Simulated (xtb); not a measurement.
# CH3NOSi (SMILES N#CO[SiH3]): GFN2-xTB

Aim: a geometry optimisation of CH3NOSi. 

Program for the calculation: xtb 6.7.1.

8 further runs of the same task are left out: 8 set aside as unsound or not needed.

### 1 The molecule

CH3NOSi: 7 atoms, total charge 0, spin state singlet. As SMILES, `N#CO[SiH3]`. The coordinates come from a GFN2-xTB relaxation. The run starts from this shape.

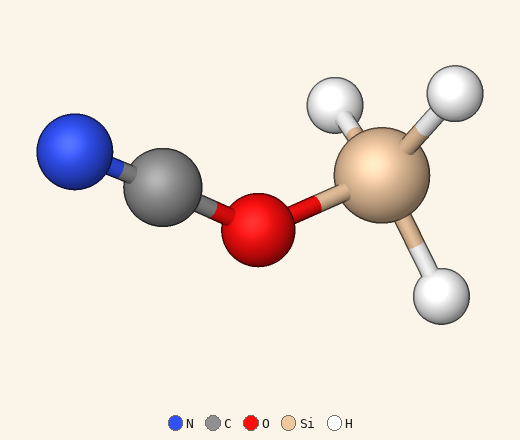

The structure, seen from a chosen angle (nitrogen blue, carbon grey, oxygen red, silicon light orange, hydrogen white).

### 2 A structure relaxation at GFN2-xTB

Contents of coord:

```
$coord
      3.660248325310     -2.652306204957      2.792693958756  n
      2.018454268235     -2.046837954627      1.523459407151  c
      0.206188017458     -1.458981951779      0.118334649924  o
     -1.210728630786      1.122421728983     -0.916214814264  si
     -3.124095229231     -0.080596819215     -2.476202627403  h
     -2.193480701898      2.497707710702      1.262450434817  h
      0.643432848174      2.618593490894     -2.304521008981  h
$end
```

The run is started by

```bash
xtb coord --opt vtight --gfn 2 | tee run.log
```

The log of the run:

```text
* xtb version 6.7.1
[...]
          :  # basis functions                  25          :
[...]
          :  # electrons                        22          :
[...]
          :  Hamiltonian                  GFN2-xTB          :
[...]
          :  net charge                          0          :
          :  unpaired electrons                  0          :
[...]
   *** convergence criteria satisfied after 11 iterations ***
[...]
   *** GEOMETRY OPTIMIZATION CONVERGED AFTER 5 ITERATIONS ***
[...]
   *** convergence criteria satisfied after 3 iterations ***
[...]
         ::                     SUMMARY                     ::
         :::::::::::::::::::::::::::::::::::::::::::::::::::::
         :: total energy             -12.414952816986 Eh    ::
         :: gradient norm              0.000090013420 Eh/a0 ::
         :: HOMO-LUMO gap              5.735874482232 eV    ::
         ::.................................................::
         :: SCC energy               -12.583448397199 Eh    ::
         :: -> isotropic ES            0.037847689456 Eh    ::
         :: -> anisotropic ES          0.003730759627 Eh    ::
         :: -> anisotropic XC          0.009992130403 Eh    ::
         :: -> dispersion             -0.003412621496 Eh    ::
         :: repulsion energy           0.168495580213 Eh    ::
         :: add. restraining           0.000000000000 Eh    ::
         :: total charge              -0.000000000000 e     ::
         :::::::::::::::::::::::::::::::::::::::::::::::::::::
[...]
        11        2.0000           -0.4356386             -11.8543 (HOMO)
        12                         -0.2248490              -6.1185 (LUMO)
[...]
     #   Z          covCN         q      C6AA      α(0)
     1   7 n        0.911    -0.305    27.850     7.633
     2   6 c        1.828     0.259    25.203     8.111
     3   8 o        1.624    -0.282    18.706     5.838
     4  14 si       3.590     0.521    97.730    18.996
     5   1 h        0.921    -0.060     4.358     3.265
     6   1 h        0.919    -0.066     4.514     3.323
     7   1 h        0.919    -0.066     4.515     3.323
[...]
     #   Z sym  total        # sym  WBO       # sym  WBO       # sym  WBO
 ---------------------------------------------------------------------------
     1   7 n    2.973 --     2 c    2.661     3 o    0.211
     2   6 c    3.918 --     1 n    2.661     3 o    1.250
     3   8 o    2.477 --     2 c    1.250     4 si   0.938     1 n    0.211
     4  14 si   3.726 --     3 o    0.938     5 h    0.900     7 h    0.898
                             6 h    0.898
     5   1 h    0.996 --     4 si   0.900
     6   1 h    0.996 --     4 si   0.898
     7   1 h    0.996 --     4 si   0.898
 ---------------------------------------------------------------------------
[...]
molecular dipole:
                 x           y           z       tot (Debye)
 q only:       -0.990       0.939      -0.750
   full:       -1.236       0.966      -0.942       4.652
molecular quadrupole (traceless):
[...]
          | TOTAL ENERGY              -12.414952816986 Eh   |
          | GRADIENT NORM               0.000090013420 Eh/α |
          | HOMO-LUMO GAP               5.735874482232 eV   |
           -------------------------------------------------
[...]
```

Standard error:

```text
normal termination of xtb
```

It took 0.054 s on 1 thread of Intel Xeon at 2.70GHz, shared host.

Step by step:

| step | energy from the first frame kept (eV) |
| --- | --- |
| 0 | 0.0000 |
| 1 | 0.0000 |
| 2 | 0.0000 |
| 3 | 0.0000 |
| 4 | 0.0000 |

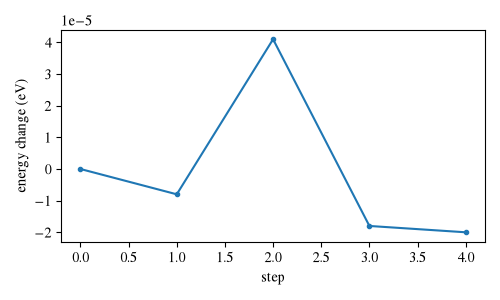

Energy along the run.

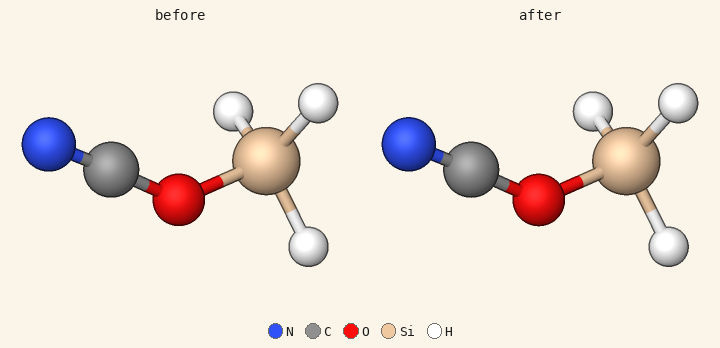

Before and after, at one scale.

After the run. Bond lengths: N1–C2 1.144 Å, C2–O3 1.253 Å, O3–Si4 1.652 Å, Si4–H5 1.454 Å, Si4–H6 1.459 Å, Si4–H7 1.459 Å. Angles: N1–C2–O3 178.2°, C2–O3–Si4 138.5°, O3–Si4–H5 98.3°, O3–Si4–H6 108.1°, O3–Si4–H7 108.2°, H5–Si4–H6 114.8°, H5–Si4–H7 114.8°, H6–Si4–H7 111.5°.

### 3 Summary of results

Level: GFN2-xTB.

| quantity | value |
| --- | --- |
| total energy at the end | -12.41495 Eh |
| dipole moment | 4.65 D |
| HOMO energy | -11.85 eV |
| LUMO energy | -6.12 eV |
| HOMO–LUMO gap | 5.74 eV |
| dispersion energy | -8.96 kJ/mol |
| mean polarisability (D4 model) | 50.5 bohr³ |

At the final geometry: Bond lengths: N1–C2 1.144 Å, C2–O3 1.253 Å, O3–Si4 1.652 Å, Si4–H5 1.454 Å, Si4–H6 1.459 Å, Si4–H7 1.459 Å. Angles: N1–C2–O3 178.2°, C2–O3–Si4 138.5°, O3–Si4–H5 98.3°, O3–Si4–H6 108.1°, O3–Si4–H7 108.2°, H5–Si4–H6 114.8°, H5–Si4–H7 114.8°, H6–Si4–H7 111.5°. The optimisation took 5 steps and changed the energy by -0.000 eV.
